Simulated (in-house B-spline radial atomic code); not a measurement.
A free Cm atom; electrons: [Rn] 5f7 6d1 7s2 (open shells shared over both j by 2j + 1). All runs are Dirac and spherical, computed with an in-house B-spline radial code. Wanted, and plotted below: the eigenvalue (eV) of the 6d5/2 orbital by 12 methods.

The deepest is relativistic LDA (−2.00) and the shallowest exchange-only LDA (−1.08), a spread of 0.922 eV. In order (eV): relativistic LDA (−2.00), LDA (PW92) (−1.98), LDA (VWN5) (−1.98), BP86 (−1.95), PW91 (−1.86), PBEsol (−1.84), PBE (−1.81), AM05 (−1.78), RPBE (−1.76), BLYP (−1.68), OLYP (−1.56), exchange-only LDA (−1.08).

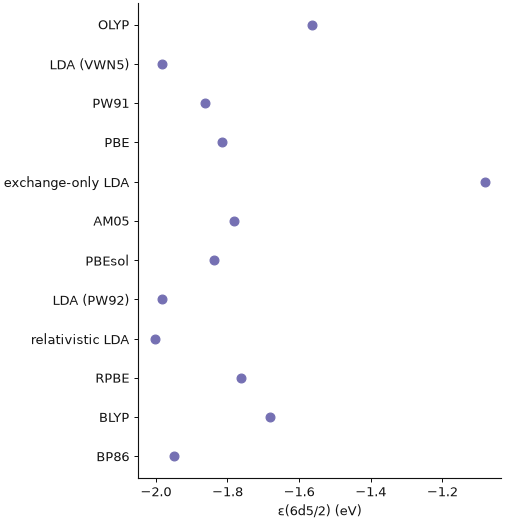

Timing: 12 timed runs behind this needed 3.6 to 4.1 s of wall time each (median 3.7 s), on one thread (processor not recorded).
